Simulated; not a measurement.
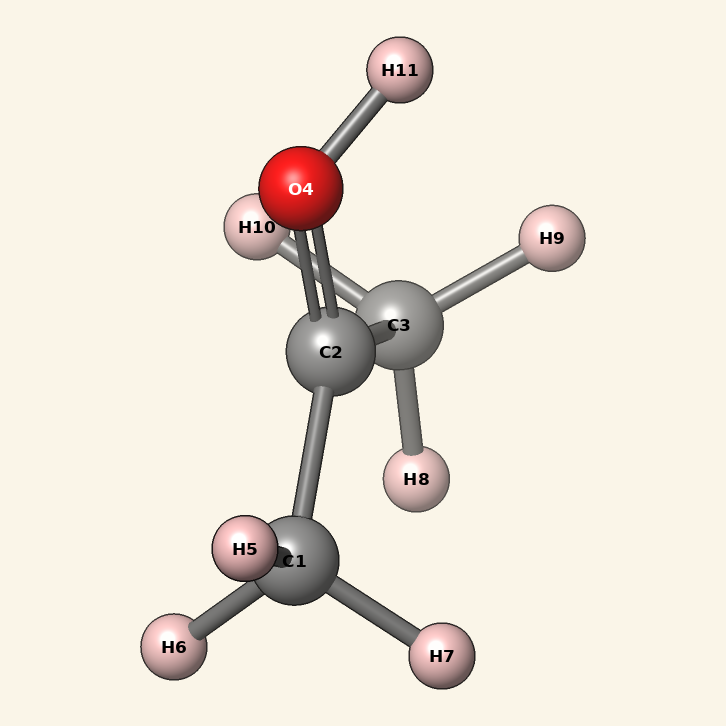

(Drawn from a calculation with the program.)

C3 lies behind C2. The molecule seen a little off the C2–C3 bond, C2 in front. Atoms fade into the background with distance from the viewer. The species has charge +1 and is a spin singlet. Geometry: moved along internal coordinates away from the minimum.

Question: What is the torsion angle O4–C2–C3–H8? The sign is positive where the front bond must turn clockwise to cover the back bond.

Answer: 180°, antiperiplanar (anti).

Timing: the PBE-D4/def2-TZVPP run behind this (11 atoms in its input) needed 1.5 s of wall time on 4 threads (processor not recorded). The program was a development build.
